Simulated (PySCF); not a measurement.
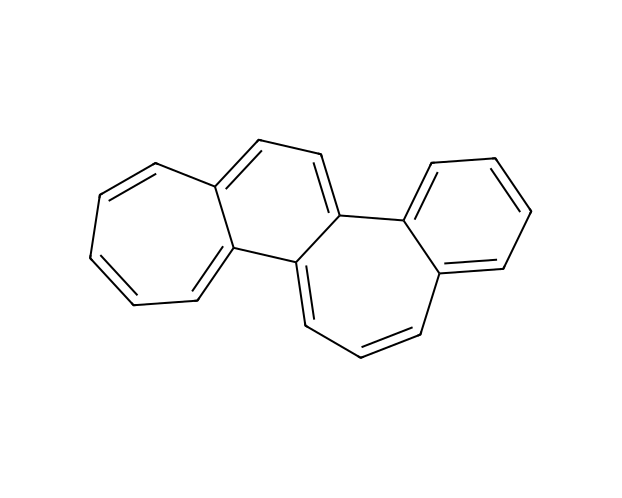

(Drawn from a calculation with PySCF.)

Skeletal drawing of a molecule.

Question: Give its SMILES.

Answer: C1=CC=c2c(ccc3c2=CC=Cc2ccccc2-3)C=C1

Question: Give the formula, hydrogens included.

Answer: C20H14.

Question: An optimisation with GFN2-xTB gave a structure of which point group?

Answer: C1.

Timing: the PySCF run behind this (34 atoms in its input) took 74 s of wall time on one thread of Arm Neoverse N1, with a peak memory of 0.85 GiB. The host was shared with other jobs, which can slow a run.
